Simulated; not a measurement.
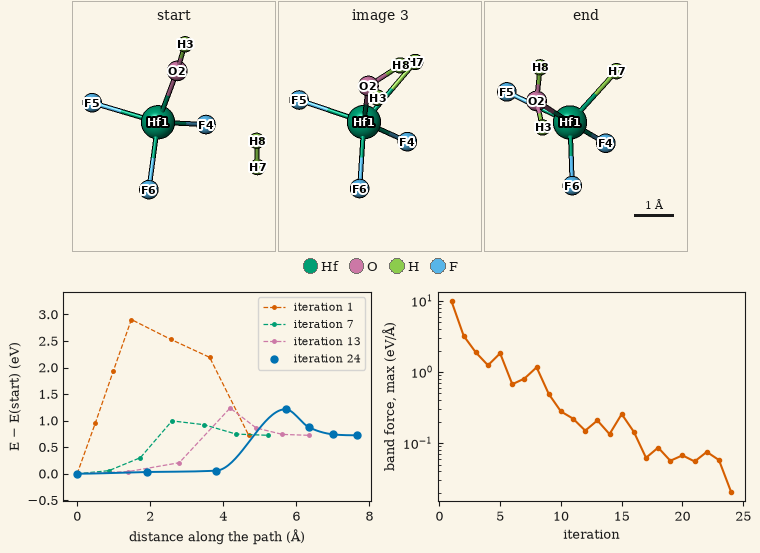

NEB run on HfH$_{3}$OF$_{3}$, made up at the start of HfHOF3 and H2. Images are numbered from 0 (start) to 6 (end). The plot follows the band through its iterations. A ball-and-stick model, seen from a free direction.

Level of theory: RKS PBE0-D4/def2-SVP. Settings: 5 movable images; climbing image; force threshold 0.05 eV/Å; iteration limit 60; starting path through a guess of the saddle point.

Question: Did the band converge, and can the barrier be trusted?

Answer: The result is final at these settings. The band converged in 24 iterations. The largest component of the band force went from 9.9 to 0.021 eV/Å. The climbing image converged on the top of the path. Its vibrational analysis gives one imaginary mode (1045i cm⁻¹), as a transition state must have. The first iteration put the highest image at 2.90 eV. The highest point, image 3, lies 1.21 eV above the start and 0.49 eV above the end; the end is at +0.72 eV relative to the start.

Limits of the set-up: the start holds two separate molecules, 2.7 Å apart at their closest, whose relative position is a soft coordinate.

Wall-clock times: PBE0-D4/def2-SVP vibrational analysis, 1.7 min; PBE0-D4/def2-SVP path search (8 atoms), 6.3 min. They ran on 2 threads of Arm Neoverse V1. Each time covers all that its run computed. The hosts were shared with other jobs. The program was a development build.
